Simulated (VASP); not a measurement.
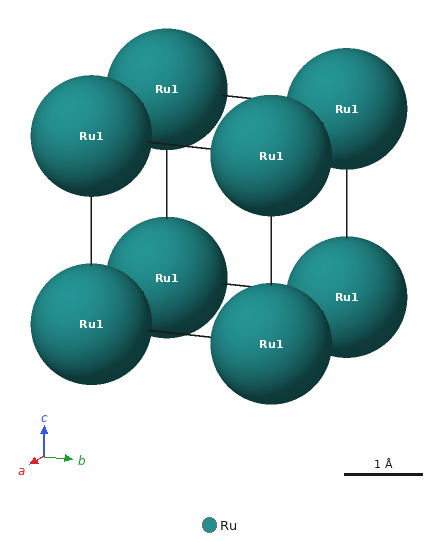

**Figure 1.** The structure (spheres-only view of the cell of the calculation, seen slightly off an axis; atoms are numbered from 1 in the order of the input).

Run report: Ru, single-point calculation

The run: single-point calculation of Ru (Pm-3m, 1 atom in the cell). Method and program: Kohn-Sham DFT of a periodic cell, RPBE, VASP PAW PBE potentials, recommended, no spin polarisation (VASP 6.6.1).

## INCAR
```
ALGO = Fast
EDIFF = 1E-6
ENCUT = 520
GGA = RP
ISIF = 2
ISMEAR = -1
LASPH = True
LCHARG = False
LREAL = False
LWAVE = False
NBANDS = 13
NELM = 60
PREC = Accurate
SIGMA = 0.1
```

## KPOINTS
```
k-points
0
Gamma
  20 20 20
```

## POSCAR
```
Ru
1.0
    2.5265968697      0.0000000000      0.0000000000
    0.0000000000      2.5265968697      0.0000000000
    0.0000000000      0.0000000000      2.5265968697
Ru
1
Direct
    0.0000000000      0.0000000000      0.0000000000
```

Run on 1 thread of Intel Xeon (Granite Rapids), 120 GiB of memory available, shared host.

Launch command:
```bash
cat potpaw_PBE.64/Ru_pv/POTCAR > POTCAR
mpirun -np 1 vasp_std > vasp.out
```

## OSZICAR
```
N       E                     dE             d eps       ncg     rms          rms(c)
DAV:   1     0.108839847805E+03    0.10884E+03   -0.84900E+03  7478   0.111E+03
DAV:   2    -0.659343327219E+01   -0.11543E+03   -0.11054E+03  8051   0.318E+02
DAV:   3    -0.785309697987E+01   -0.12597E+01   -0.12544E+01  8596   0.372E+01
DAV:   4    -0.785722757721E+01   -0.41306E-02   -0.41305E-02  7996   0.230E+00
DAV:   5    -0.785725893947E+01   -0.31362E-04   -0.31362E-04  8646   0.182E-01    0.903E+00
RMM:   6    -0.752235244414E+01    0.33491E+00   -0.58153E-01  7453   0.744E+00    0.304E+00
RMM:   7    -0.751011363079E+01    0.12239E-01   -0.39104E-02  7493   0.205E+00    0.112E+00
RMM:   8    -0.750958919635E+01    0.52443E-03   -0.60578E-03  7817   0.828E-01    0.150E-01
RMM:   9    -0.750933811488E+01    0.25108E-03   -0.68996E-04  8430   0.309E-01    0.264E-02
RMM:  10    -0.750934364066E+01   -0.55258E-05   -0.84035E-05  8516   0.118E-01    0.123E-02
RMM:  11    -0.750933970552E+01    0.39351E-05   -0.81354E-06  8644   0.342E-02    0.183E-03
RMM:  12    -0.750934049278E+01   -0.78726E-06   -0.12438E-06  5628   0.156E-02
   1 F= -.75093405E+01 E0= -.74833959E+01  d E =-.518891E-01
```

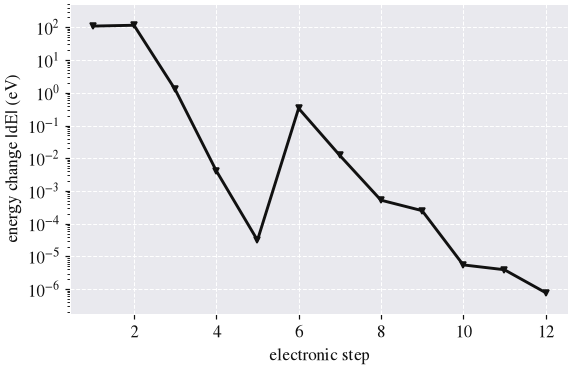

**Figure 2.** Convergence of the self-consistent field: energy change |dE| against the electronic step. It takes 12 electronic steps. The density is held fixed in the first few steps, and dE rises again when its update begins.

## Parts of OUTCAR
```
EDIFF = 1E-6
   ENCUT = 520
   GGA = RP
   ISIF = 2
   ISMEAR = -1
   LASPH = True
   LREAL = False
   NELM = 60
   PREC = Accurate

 ion  position               nearest neighbor table
   1  0.000  0.000  0.000-

  LATTYP: Found a simple cubic cell.
 ALAT       =     2.5265968697

  Lattice vectors:

 A1 = (   2.5265968697,   0.0000000000,   0.0000000000)
 A2 = (   0.0000000000,   2.5265968697,   0.0000000000)
 A3 = (   0.0000000000,   0.0000000000,   2.5265968697)

Analysis of symmetry for initial positions (statically):
=====================================================================
 Subroutine PRICEL returns:
 Original cell was already a primitive cell.

 Routine SETGRP: Setting up the symmetry group for a
 simple cubic supercell.

 Subroutine GETGRP returns: Found 48 space group operations
 (whereof 48 operations were pure point group operations)
 out of a pool of 48 trial point group operations.

The static configuration has the point symmetry O_h .

Analysis of symmetry for dynamics (positions and initial velocities):
=====================================================================
 Subroutine PRICEL returns:
 Original cell was already a primitive cell.

 Routine SETGRP: Setting up the symmetry group for a
 simple cubic supercell.

 Subroutine GETGRP returns: Found 48 space group operations
 (whereof 48 operations were pure point group operations)
 out of a pool of 48 trial point group operations.

The dynamic configuration has the point symmetry O_h .

 Subroutine INISYM returns: Found 48 space group operations
 (whereof 48 operations are pure point group operations),
 and found     1 'primitive' translations

----------------------------------------------------------------------------------------

                                     Primitive cell

  volume of cell :      16.1290

  direct lattice vectors                    reciprocal lattice vectors
     2.526596870  0.000000000  0.000000000     0.395789297  0.000000000  0.000000000
     0.000000000  2.526596870  0.000000000     0.000000000  0.395789297  0.000000000
     0.000000000  0.000000000  2.526596870     0.000000000  0.000000000  0.395789297

  length of vectors
     2.526596870  2.526596870  2.526596870     0.395789297  0.395789297  0.395789297

  position of ions in fractional coordinates (direct lattice)
     0.000000000  0.000000000  0.000000000

  ion indices of the primitive-cell ions
   primitive index   ion index
                 1           1

----------------------------------------------------------------------------------------

 KPOINTS: k-points

Automatic generation of k-mesh.
 Grid dimensions read from file:
 generate k-points for:   20   20   20

 Generating k-lattice:

  Cartesian coordinates                     Fractional coordinates (reciprocal lattice)
     0.019789465  0.000000000  0.000000000     0.050000000  0.000000000  0.000000000
     0.000000000  0.019789465  0.000000000     0.000000000  0.050000000  0.000000000
     0.000000000  0.000000000  0.019789465     0.000000000  0.000000000  0.050000000

  Length of vectors
     0.019789465  0.019789465  0.019789465

  Shift w.r.t. Gamma in fractional coordinates (k-lattice)
     0.000000000  0.000000000  0.000000000

 Subroutine IBZKPT returns following result:
 ===========================================

 Found    286 irreducible k-points:

 Following reciprocal coordinates:
            Coordinates               Weight
  0.000000  0.000000  0.000000      1.000000
  0.050000  0.000000  0.000000      6.000000
  0.100000  0.000000  0.000000      6.000000
  0.150000  0.000000  0.000000      6.000000
  0.200000  0.000000  0.000000      6.000000
  0.250000  0.000000  0.000000      6.000000
  0.300000  0.000000  0.000000      6.000000
  0.350000  0.000000  0.000000      6.000000
  0.400000  0.000000  0.000000      6.000000
  0.450000  0.000000  0.000000      6.000000
  0.500000  0.000000  0.000000      3.000000
  0.050000  0.050000  0.000000     12.000000
  0.100000  0.050000  0.000000     24.000000
  0.150000  0.050000  0.000000     24.000000
  0.200000  0.050000  0.000000     24.000000
  0.250000  0.050000  0.000000     24.000000
  0.300000  0.050000  0.000000     24.000000
  0.350000  0.050000  0.000000     24.000000
  0.400000  0.050000  0.000000     24.000000
  0.450000  0.050000  0.000000     24.000000
  0.500000  0.050000  0.000000     12.000000
  0.100000  0.100000  0.000000     12.000000
  0.150000  0.100000  0.000000     24.000000
  0.200000  0.100000  0.000000     24.000000
 [... further k-points ...]
   k-points           NKPTS =    286   k-points in BZ     NKDIM =    286   number of bands    NBANDS=     13
   number of dos      NEDOS =    301   number of ions     NIONS =      1
   total plane-waves  NPLWV =   8000
   dimension x,y,z NGX =    20 NGY =   20 NGZ =   20
   dimension x,y,z NGXF=    40 NGYF=   40 NGZF=   40
   ions per type =               1
   NGX,Y,Z   is equivalent  to a cutoff of  13.16, 13.16, 13.16 a.u.
   NGXF,Y,Z  is equivalent  to a cutoff of  26.32, 26.32, 26.32 a.u.
 SYSTEM =  unknown system
   PREC   = accura    normal or accurate (medium, high low for compatibility)
   ISTART =      0    job   : 0-new  1-cont  2-samecut
   ICHARG =      2    charge: 1-file 2-atom 10-const
   ISPIN  =      1    spin polarized calculation?
   LNONCOLLINEAR =      F non collinear calculations
   LSORBIT =      F    spin-orbit coupling
   LASPH  =      T    aspherical Exc in radial PAW
   ENCUT  =  520.0 eV  38.22 Ry    6.18 a.u.   4.70  4.70  4.70*2*pi/ulx,y,z
   NELM   =     60;   NELMIN=  2; NELMDL= -5     # of ELM steps
   EDIFF  = 0.1E-05   stopping-criterion for ELM
   LREAL  =      F    real-space projection
   EDIFFG = 0.1E-04   stopping-criterion for IOM
   NSW    =      0    number of steps for IOM
   IBRION =     -1    ionic relax: 0-MD 1-quasi-New 2-CG
   NFREE  =      0    steps in history (QN), initial steepest desc. (CG)
   ISIF   =      2    stress and relaxation
   ISYM   =      2    0-nonsym 1-usesym 2-fastsym
   POTIM  = 0.5000    time-step for ionic-motion
   TEBEG  =    0.0;   TEEND  =   0.0 temperature during run
   PSTRESS=    0.0 pullay stress
   NELECT =      14.0000    total number of electrons
   NUPDOWN=      -1.0000    fix difference up-down
   EMIN   =  10.00;   EMAX   =-10.00  energy-range for DOS
   EFERMI =   0.00;   METHOD = LEGACY
   ISMEAR =    -1;   SIGMA  =   0.10  broadening in eV -4-tet -1-fermi 0-gaus
   EFERMI_NEDOS =   21; number of points for ismear=-14 and -15
   IALGO  =     68    algorithm
   IMIX   =      4    mixing-type and parameters
     AMIX     =   0.40;   BMIX     =  1.00
     AMIX_MAG =   1.60;   BMIX_MAG =  1.00
  volume/ion in A,a.u.               =      16.13       108.84
  Fermi-wavevector in a.u.,A,eV,Ry     =   1.561642  2.951076 33.180889  2.438727
  Thomas-Fermi vector in A             =   2.664678
   LORBIT       =      0    0 simple, 1 ext, 2 COOP (PROOUT), +10 PAW based schemes
   GGA     = RP    functional components
   LHFCALC =     F    Hartree Fock is set to
   AEXX    =    0.0000 exact exchange contribution
   IVDW    =     0    specifies the selected vdW correction
   LEPSILON=     F    determine dielectric tensor
   LRPA    =     F    only Hartree local field effects (RPA)
 non-spin polarized calculation
 RMM-DIIS sequential band-by-band and
  energy-cutoff  :      520.00
  volume of cell :       16.13
 maximum number of plane-waves:       461
 NGX is ok and might be reduce to    20
   NGX =  9   NGY =  9   NGZ =  9

 number of electron      14.0000002 magnetization

 Free energy of the ion-electron system (eV)
  ---------------------------------------------------
  ext. energy  EPLUGINS =         0.00000000
  ---------------------------------------------------
  free energy    TOTEN  =        -7.50934049 eV

  energy without entropy =       -7.45745140  energy(sigma->0) =       -7.48339594

 E-fermi :  10.2837     XC(G=0): -12.8286     alpha+bet :-16.8524

 val. band max:       10.2784167974   @ k =   0.3500   0.3000   0.2000
 cond. band min:      10.3010304584   @ k =   0.3500   0.3500   0.0000
 fundamental gap:      0.0226136610
 Fermi energy:        10.2836932891

 k-point     1 :       0.0000    0.0000    0.0000
  band No.  band energies     occupation
      1     -32.1114      2.00000
      2     -32.1114      2.00000
      3     -32.1114      2.00000
      4       3.3002      2.00000
      5       5.1066      2.00000
      6       5.1066      2.00000
      7      11.8386      0.00000
      8      11.8386      0.00000
      9      11.8386      0.00000
     10      21.3560      0.00000
     11      26.8227      0.00000
     12      26.8227      0.00000
     13      26.8227      0.00000

 k-point     2 :       0.0500    0.0000    0.0000
  band No.  band energies     occupation
      1     -32.1368      2.00000
      2     -32.1093      2.00000
      3     -32.1093      2.00000
      4       3.3761      2.00000
      5       5.1230      2.00000
      6       5.1813      2.00000
      7      11.7614      0.00000
      8      11.7614      0.00000
      9      11.8445      0.00000
     10      21.3560      0.00000
     11      26.3290      0.00000
     12      26.9622      0.00000
     13      26.9622      0.00000

 k-point     3 :       0.1000    0.0000    0.0000
  band No.  band energies     occupation
      1     -32.2101      2.00000
      2     -32.1031      2.00000
      3     -32.1031      2.00000
      4       3.5902      2.00000
      5       5.1710      2.00000
      6       5.4109      2.00000
      7      11.5437      0.00001
      8      11.5437      0.00001
      9      11.8616      0.00000
     10      21.3560      0.00000
     11      25.1669      0.00000
     12      27.3642      0.00000
     13      27.3642      0.00000

 k-point     4 :       0.1500    0.0000    0.0000
  band No.  band energies     occupation
      1     -32.3232      2.00000
      2     -32.0934      2.00000
      3     -32.0934      2.00000
      4       3.9058      2.00000
      5       5.2468      2.00000
      6       5.8084      2.00000
      7      11.2217      0.00017
      8      11.2217      0.00017
      9      11.8882      0.00000
     10      21.3559      0.00000
     11      23.7682      0.00000
     12      27.9854      0.00000
     13      27.9854      0.00000

 k-point     5 :       0.2000    0.0000    0.0000
  band No.  band energies     occupation
      1     -32.4638      2.00000
      2     -32.0813      2.00000
      3     -32.0813      2.00000
      4       4.2766      2.00000
      5       5.3442      2.00000
      6       6.3787      2.00000
      7      10.8415      0.00753
      8      10.8415      0.00753
      9      11.9220      0.00000
     10      21.3557      0.00000
     11      22.3518      0.00000
     12      28.7689      0.00000
     13      28.7689      0.00000

 [... the levels of 18 k-points are left out ...]

 k-point    24 :       0.2000    0.1000    0.0000
  band No.  band energies     occupation
      1     -32.4542      2.00000
      2     -32.1783      2.00000
      3     -32.0731      2.00000
      4       4.5522      2.00000
      5       5.5927      2.00000
      6       6.4701      2.00000
      7      10.5469      0.13417
      8      10.8689      0.00573
      9      11.6481      0.00000
     10      21.3559      0.00000
     11      22.7678      0.00000
     12      26.7259      0.00000
     13      29.3230      0.00000

 [... further k-points ...]

------------------------ aborting loop because EDIFF is reached ----------------------------------------

  FORCE on cell =-STRESS in cart. coord.  units (eV):
  Direction    XX          YY          ZZ          XY          YZ          ZX
  --------------------------------------------------------------------------------------
  -------------------------------------------------------------------------------------
  Total        0.0025730      0.0025730      0.0025730      0.0000000      0.0000000     -0.0000000
  in kB        0.2555886      0.2555886      0.2555886      0.0000000      0.0000000     -0.0000000
  external PRESSURE =       0.2555886 kB  Pullay stress =       0.0000000 kB

 VOLUME and BASIS-vectors are now :
 -----------------------------------------------------------------------------
  energy-cutoff  :      520.00
  volume of cell :       16.13
      direct lattice vectors                 reciprocal lattice vectors
     2.526596870  0.000000000  0.000000000     0.395789297  0.000000000  0.000000000
     0.000000000  2.526596870  0.000000000     0.000000000  0.395789297  0.000000000
     0.000000000  0.000000000  2.526596870     0.000000000  0.000000000  0.395789297

 POSITION                                       TOTAL-FORCE (eV/Angst)
 -----------------------------------------------------------------------------------
      0.00000      0.00000      0.00000         0.000000      0.000000      0.000000
 -----------------------------------------------------------------------------------
    total drift:                                0.000000      0.000000      0.000000

  FREE ENERGIE OF THE ION-ELECTRON SYSTEM (eV)
  ---------------------------------------------------
  free  energy   TOTEN  =        -7.5093404928 eV

  energy  without entropy=       -7.4574513962  energy(sigma->0) =       -7.48339594
```

## CONTCAR
```
Ru
   1.00000000000000
     2.5265968697000001    0.0000000000000000    0.0000000000000000
     0.0000000000000000    2.5265968697000001    0.0000000000000000
     0.0000000000000000    0.0000000000000000    2.5265968697000001
  Ru
     1
Direct
     0.0000000000000000    0.0000000000000000    0.0000000000000000

  0.00000000E+00  0.00000000E+00  0.00000000E+00
```

## Key numbers

```json
{"quantity": "outcome", "value": "converged"}
{"quantity": "space group (tolerance 0.01 Å)", "value": "Pm-3m (221)"}
{"quantity": "electrons treated", "value": "14"}
{"quantity": "free energy", "value": "−7.5093 eV"}
{"quantity": "Fermi energy", "value": "10.284 eV"}
{"quantity": "gap on the k-point mesh", "value": "none (metallic)"}
{"quantity": "pressure", "value": "0.03 GPa"}
{"quantity": "largest force (length of the vector)", "value": "under 0.001 eV/Å"}
{"quantity": "wall time", "value": "17 s"}
{"quantity": "peak memory", "value": "0.17 GiB"}
```
